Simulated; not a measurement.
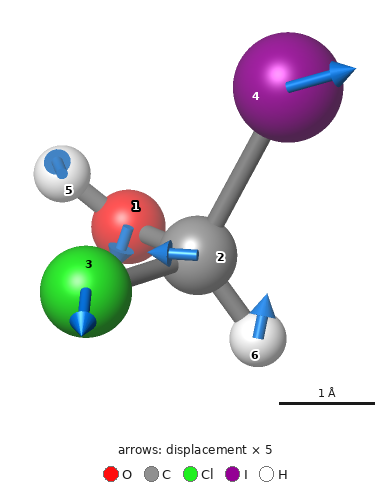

This is a relaxation of CH₂ClIO (coarse preliminary run). The starting structure is drawn; blue arrows show the displacements, 5 times their true length. The two geometries are superimposed by the best rigid fit.

A ball-and-stick model, seen at a tilt.

The start comes from a force field.

These are results of RKS PBE-D4/def2-SVP, not measurements.

The input:
```yaml
crystal:
  periodic: [false, false, false]
  atoms:
    - {symbol: O, position_ang: [0.241100, 0.993900, -0.543200]}
    - {symbol: C, position_ang: [-0.374100, -0.064300, 0.131000]}
    - {symbol: Cl, position_ang: [0.553700, -0.317200, 1.583600]}
    - {symbol: I, position_ang: [-0.132400, -1.735500, -1.086800]}
    - {symbol: H, position_ang: [1.151300, 0.862700, -0.546000]}
    - {symbol: H, position_ang: [-1.397600, 0.196400, 0.415300]}
basis:
  gaussian: {orbitals: def2-SVP}
hamiltonian: {xc: pbe, dispersion: d4}
relax: {f_tol: 0.03, max_steps: 200}
```

Q: Describe the change and its energy.

A: I4 moves most after the best rigid fit: 0.16 Å. Largest moves by element: I 0.16 Å, Cl 0.15 Å, H 0.12 Å, C 0.11 Å, O 0.10 Å. Among the contacts that change: C2–I4 2.082 → 2.257 Å, C2–Cl3 1.742 → 1.803 Å, O1–H5 0.920 → 0.980 Å, O1–C2 1.397 → 1.349 Å. Bond angles that change, for instance: I4–C2–H6 116.9° → 103.6°, O1–C2–Cl3 106.1° → 113.7°, O1–C2–I4 105.9° → 112.3°. Over 6 geometry steps the energy falls by 54.0 kJ/mol. The largest force component goes from 4.5 to 0.0059 eV/Å. The run took about 23 core-seconds on a shared host.
